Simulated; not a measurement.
## Run report: B$_{2}$H$_{3}$F$_{2}$, geometry relaxation

B$_{2}$H$_{3}$F$_{2}$, multiplicity 2, computed with B3LYP/def2-SVP, UKS.

Figures and captions count atoms from 1; the log counts them from 0 in places.

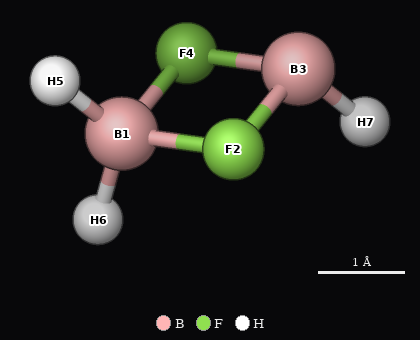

**Figure 1.** The structure as given in the input (ball-and-stick view, seen at a tilt; atoms are numbered from 1 in the order of the input). Bond lengths as drawn: B–F 1.54 Å and B–H 1.19 Å.

**Input file**
```yaml
crystal:
  periodic: [false, false, false]
  atoms:
    - {symbol: B, position_ang: [-0.488000, 0.947300, -0.293800]}
    - {symbol: F, position_ang: [0.637300, 0.536000, 0.670600]}
    - {symbol: B, position_ang: [0.488000, -0.947200, 0.293900]}
    - {symbol: F, position_ang: [-0.636800, -0.535900, -0.671100]}
    - {symbol: H, position_ang: [-0.036000, 1.557300, -1.210300]}
    - {symbol: H, position_ang: [-1.440200, 1.308400, 0.322000]}
    - {symbol: H, position_ang: [0.035400, -1.556800, 1.210300]}
basis:
  gaussian: {orbitals: def2-SVP}
magnetization: {spin_polarized: true, initial_magnetization: 1}
hamiltonian: {xc: {name: B3LYP}}
relax: {}
```

Run on 1 thread of Arm Neoverse V1, 24 GiB of memory available, shared host.

Launch command:
```bash
dft run in.yaml --threads 1 --pin off --max-ram 3480MiB --events-out events.jsonl --progress --plain --runs-dir runs
```

**Output**
```
The last accepted step is kept in runs//last_step.txt (removed where the run ends without a failure and the disk answers)
Functional definition: B3LYP
  name "B3LYP"
  parameter a0 = 0.2
  parameter ax = 0.72
  parameter ac = 0.81
  exchange = (1 - a0 - ax)*slater_x + ax*b88_x + a0*exact_x
  correlation = (1 - ac)*vwn_rpa_c + ac*lyp_c
777 factors; integrals over basis functions are off by at most 2.2e-4 eV
mean field evaluation 1: about -6828.5730 eV, gradient 1.5e1 eV
mean field evaluation 2: about -6828.8691 eV, gradient 1.5e1 eV
mean field evaluation 4: about -6829.4911 eV, gradient 3.9e-1 eV
mean field evaluation 8: about -6829.5490 eV, gradient 3.6e-2 eV
mean field evaluation 16: about -6829.5490 eV, gradient 6.2e-5 eV
mean field -6829.54903745 eV, -250.9812978916 hartree, gradient 6.2e-5 eV, S^2 0.750944; 0 other end points of the search recorded, 0 dependent functions left out
the calculation of the forces begins
reference -6829.54924676 eV, -250.9813055838 hartree; 16, 15 occupied and 55, 56 virtual orbitals, 777 factors
relax step   1: F+E_penalty+E_count = -6829.54903745 eV  Δ(F+E_penalty+E_count) = +0.000e0 eV  max|allowed force component| = 3.713e-1 eV/Å  Δτ_max = 0.0000 Å  (26 SCF iters, accepted)
these checks for a lower state are left out or cut short: starts, cluster_reference, orbital_swaps, neighbouring_geometries, increment
777 factors; integrals over basis functions are off by at most 2.3e-4 eV
mean field -6829.56944585 eV, -250.9820478866 hartree, gradient 2.4e-5 eV, S^2 0.750955; 0 other end points of the search recorded, 0 dependent functions left out
the calculation of the forces begins
reference -6829.56965553 eV, -250.9820555922 hartree; 16, 15 occupied and 55, 56 virtual orbitals, 777 factors
relax step   2: F+E_penalty+E_count = -6829.56944585 eV  Δ(F+E_penalty+E_count) = -2.041e-2 eV  max|allowed force component| = 2.801e-1 eV/Å  Δτ_max = 0.0528 Å  (30 SCF iters, accepted)
these checks for a lower state are left out or cut short: starts, cluster_reference, orbital_swaps, neighbouring_geometries, increment
777 factors; integrals over basis functions are off by at most 2.5e-4 eV
mean field -6829.56598912 eV, -250.9819208539 hartree, gradient 2.4e-5 eV, S^2 0.750959; 0 other end points of the search recorded, 0 dependent functions left out
the calculation of the forces begins
reference -6829.56619855 eV, -250.9819285503 hartree; 16, 15 occupied and 55, 56 virtual orbitals, 777 factors
relax step   3: F+E_penalty+E_count = -6829.56598912 eV  Δ(F+E_penalty+E_count) = +3.457e-3 eV  max|allowed force component| = 4.388e-1 eV/Å  Δτ_max = 0.0493 Å  (29 SCF iters, rejected (line search))
these checks for a lower state are left out or cut short: starts, cluster_reference, orbital_swaps, neighbouring_geometries, increment
777 factors; integrals over basis functions are off by at most 2.3e-4 eV
mean field evaluation 32: about -6829.5181 eV, gradient 8.6e-3 eV
mean field -6829.57386665 eV, -250.9822103478 hartree, gradient 2.4e-5 eV, S^2 0.750957; 0 other end points of the search recorded, 0 dependent functions left out
the calculation of the forces begins
reference -6829.57407628 eV, -250.9822180518 hartree; 16, 15 occupied and 55, 56 virtual orbitals, 777 factors
relax step   4: F+E_penalty+E_count = -6829.57386665 eV  Δ(F+E_penalty+E_count) = -4.421e-3 eV  max|allowed force component| = 1.470e-2 eV/Å  Δτ_max = 0.0242 Å  (30 SCF iters, accepted)
these checks for a lower state are left out or cut short: starts, cluster_reference, orbital_swaps, neighbouring_geometries, increment
777 factors; integrals over basis functions are off by at most 2.3e-4 eV
mean field -6829.57395232 eV, -250.9822134962 hartree, gradient 2.0e-5 eV, S^2 0.750957; 0 other end points of the search recorded, 0 dependent functions left out
the calculation of the forces begins
reference -6829.57416193 eV, -250.9822211993 hartree; 16, 15 occupied and 55, 56 virtual orbitals, 777 factors
relax step   5: F+E_penalty+E_count = -6829.57395232 eV  Δ(F+E_penalty+E_count) = -8.567e-5 eV  max|allowed force component| = 9.028e-3 eV/Å  Δτ_max = 0.0065 Å  (23 SCF iters, accepted)
these checks for a lower state are left out or cut short: starts, cluster_reference, orbital_swaps, neighbouring_geometries, increment
777 factors; integrals over basis functions are off by at most 2.3e-4 eV
mean field -6829.57399834 eV, -250.9822151874 hartree, gradient 1.2e-5 eV, S^2 0.750958; 0 other end points of the search recorded, 0 dependent functions left out
the calculation of the forces begins
reference -6829.57420795 eV, -250.9822228907 hartree; 16, 15 occupied and 55, 56 virtual orbitals, 777 factors
relax step   6: F+E_penalty+E_count = -6829.57399834 eV  Δ(F+E_penalty+E_count) = -4.602e-5 eV  max|allowed force component| = 5.872e-3 eV/Å  Δτ_max = 0.0087 Å  (24 SCF iters, accepted)
777 factors; integrals over basis functions are off by at most 2.3e-4 eV
mean field evaluation 64: about -6829.5740 eV, gradient 3.4e-4 eV
```

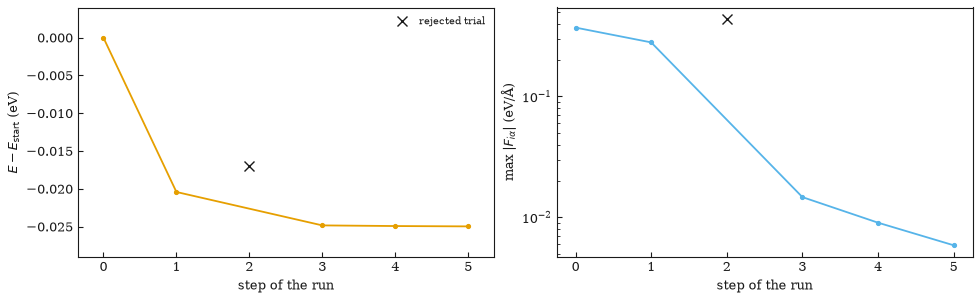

**Figure 2.** Progress of the relaxation, step by step (the first geometry is step 0 here and step 1 in the log).

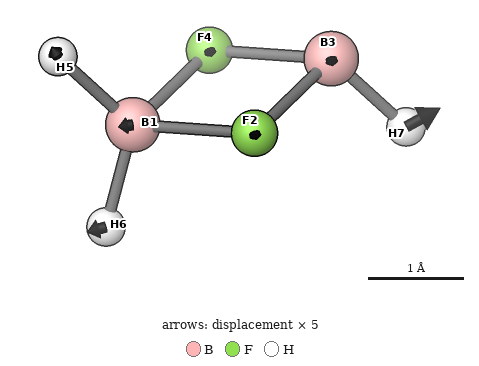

**Figure 3.** The starting structure with the displacements as black arrows, magnified 5 times (ball-and-stick view, seen at a tilt). The two geometries are laid on each other by the best rigid fit. The energy falls by 0.025 eV in 5 geometry steps. The largest force component goes from 0.37 to 0.0059 eV/Å. The line search rejected the trial step at point 2 (counted from 0) and went back. The atom that moves furthest after the best rigid fit is H7 (0.084 Å). Largest moves by element: H 0.084 Å, B 0.033 Å, F 0.017 Å. Among the contacts that change: B1–F2 1.538 → 1.562 Å, B1–H5 1.190 → 1.198 Å. Among the angles that change: F2–B3–H7 110.0° → 112.9°. (Atoms are counted from 1 in the order of the input.)

```
mean field -6829.57399834 eV, -250.9822151874 hartree, gradient 1.2e-5 eV, S^2 0.750958; 1 other end points of the search recorded, 0 dependent functions left out
the calculation of the forces begins
reference -6829.57420795 eV, -250.9822228907 hartree; 16, 15 occupied and 55, 56 virtual orbitals, 777 factors
Total energy: -6829.57420795 eV, -250.9822228907 hartree
Atom 0 at    -0.497948     0.975438    -0.306711 Å, force     0.001862    -0.005872     0.003216 eV/Å
Atom 1 at     0.626262     0.533465     0.683253 Å, force    -0.002048     0.002172    -0.002125 eV/Å
Atom 2 at     0.474739    -0.948539     0.307286 Å, force     0.000600    -0.001058    -0.000108 eV/Å
Atom 3 at    -0.647842    -0.538692    -0.658537 Å, force    -0.000099     0.003210    -0.000209 eV/Å
Atom 4 at    -0.020783     1.567043    -1.232490 Å, force    -0.000311     0.000096     0.000271 eV/Å
Atom 5 at    -1.457519     1.345479     0.308813 Å, force    -0.000241     0.001824    -0.001180 eV/Å
Atom 6 at     0.082791    -1.625094     1.219987 Å, force     0.000237    -0.000372     0.000134 eV/Å
Dipole moment:    -0.108697     0.097478     0.025313 e Å
```

**Trajectory as extended XYZ (Å, eV, eV/Å), 6 frames, from step=1 to step=6**
```
7
Properties=species:S:1:pos:R:3:forces:R:3 step=1 energy=-6829.54904
B    -0.4880    0.9473   -0.2938   -0.1565   0.3713  -0.1482
F     0.6373    0.5360    0.6706    0.2590  -0.0632   0.0681
B     0.4880   -0.9472    0.2939   -0.1014   0.0700   0.0375
F    -0.6368   -0.5359   -0.6711    0.0638  -0.2307  -0.1384
H    -0.0360    1.5573   -1.2103    0.0832   0.1246  -0.1780
H    -1.4402    1.3084    0.3220   -0.1955   0.0632   0.1357
H     0.0354   -1.5568    1.2103    0.0475  -0.3353   0.2232
7
Properties=species:S:1:pos:R:3:forces:R:3 step=2 energy=-6829.56945
B    -0.4906    0.9615   -0.3028   -0.0956   0.2801  -0.1318
F     0.6415    0.5380    0.6615    0.1152  -0.1005   0.1463
B     0.4718   -0.9520    0.3130    0.0360   0.0201  -0.0522
F    -0.6299   -0.5318   -0.6775   -0.0148  -0.2118   0.0091
H    -0.0377    1.5766   -1.2240    0.0190   0.0256  -0.0387
H    -1.4480    1.3191    0.3209   -0.0439  -0.0011   0.0423
H     0.0526   -1.6024    1.2305   -0.0158  -0.0125   0.0250
7
Properties=species:S:1:pos:R:3:forces:R:3 step=3 energy=-6829.56599 accepted=F
B    -0.5007    0.9865   -0.3130    0.0075  -0.4388   0.3448
F     0.6243    0.5310    0.6919   -0.0894   0.0201  -0.1578
B     0.4831   -0.9514    0.3017   -0.2121  -0.0379   0.2318
F    -0.6534   -0.5442   -0.6537    0.0797   0.1621   0.0201
H    -0.0242    1.5665   -1.2289    0.1588   0.1330  -0.2573
H    -1.4573    1.3569    0.2995   -0.0652   0.0244   0.0422
H     0.0879   -1.6362    1.2239    0.1207   0.1370  -0.2239
7
Properties=species:S:1:pos:R:3:forces:R:3 step=4 energy=-6829.57387
B    -0.4960    0.9736   -0.3071   -0.0102   0.0073   0.0047
F     0.6335    0.5332    0.6767    0.0003  -0.0064   0.0001
B     0.4747   -0.9509    0.3094   -0.0138   0.0035   0.0094
F    -0.6407   -0.5389   -0.6652    0.0043  -0.0042   0.0041
H    -0.0274    1.5739   -1.2317    0.0055  -0.0062  -0.0004
H    -1.4551    1.3358    0.3143    0.0036  -0.0004  -0.0031
H     0.0708   -1.6175    1.2253    0.0103   0.0063  -0.0147
7
Properties=species:S:1:pos:R:3:forces:R:3 step=5 energy=-6829.57395
B    -0.4971    0.9747   -0.3070    0.0004  -0.0090   0.0076
F     0.6306    0.5332    0.6795   -0.0046   0.0010  -0.0026
B     0.4746   -0.9498    0.3085   -0.0050   0.0001   0.0041
F    -0.6436   -0.5390   -0.6624    0.0003   0.0043   0.0023
H    -0.0244    1.5708   -1.2320    0.0029  -0.0005  -0.0025
H    -1.4563    1.3399    0.3121    0.0009   0.0016  -0.0023
H     0.0759   -1.6207    1.2230    0.0050   0.0025  -0.0066
7
Properties=species:S:1:pos:R:3:forces:R:3 step=6 energy=-6829.57400
B    -0.4979    0.9754   -0.3067    0.0019  -0.0059   0.0032
F     0.6263    0.5335    0.6833   -0.0020   0.0022  -0.0021
B     0.4747   -0.9485    0.3073    0.0006  -0.0011  -0.0001
F    -0.6478   -0.5387   -0.6585   -0.0001   0.0032  -0.0002
H    -0.0208    1.5670   -1.2325   -0.0003   0.0001   0.0003
H    -1.4575    1.3455    0.3088   -0.0002   0.0018  -0.0012
H     0.0828   -1.6251    1.2200    0.0002  -0.0004   0.0001
```

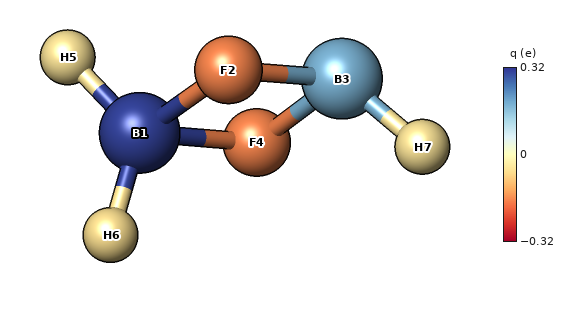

**Figure 4.** Mulliken charges, as the colour of each atom (ball-and-stick view, seen at a tilt; atoms are numbered from 1 in the order of the input). By element: B +0.18 to +0.30, F −0.17 and H −0.06 to −0.05 e.

**Summary**

```tsv
quantity	value
outcome	converged
total energy	−250.982223 hartree
basis functions	71
largest force	0.007 eV/Å
⟨S²⟩	0.751
SCF solution under orbital rotations	stable
dipole moment	0.71 D
wall time	23 s
peak memory	0.16 GiB
```
